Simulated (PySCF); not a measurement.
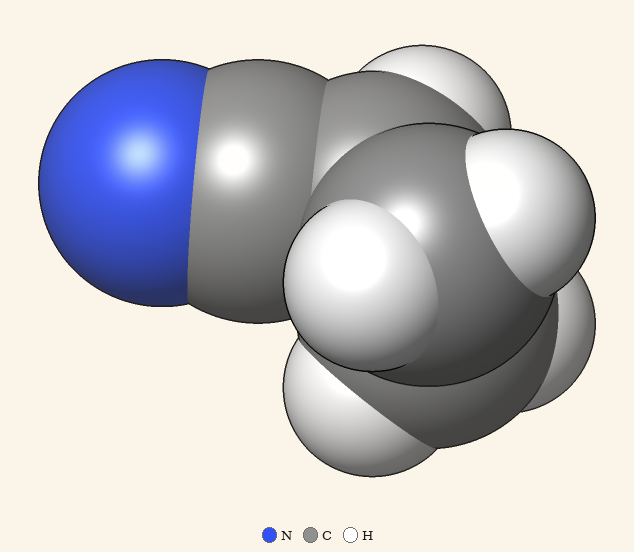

The geometry was computed by an optimisation with PBE0-D3(BJ)/def2-SVP. No frequency run is at hand to confirm it as a minimum.

Draw it as a skeletal formula.

SMILES: N#CC1CC1

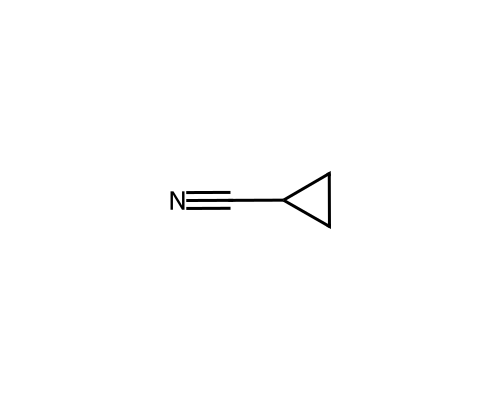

Timing: the PBE0-D3(BJ)/def2-SVP geometry optimisation behind this (10 atoms in its input) took 20 s of wall time on one thread of Arm Neoverse V1, with a peak memory of 0.38 GiB. The host was shared with other jobs, which can slow a run.
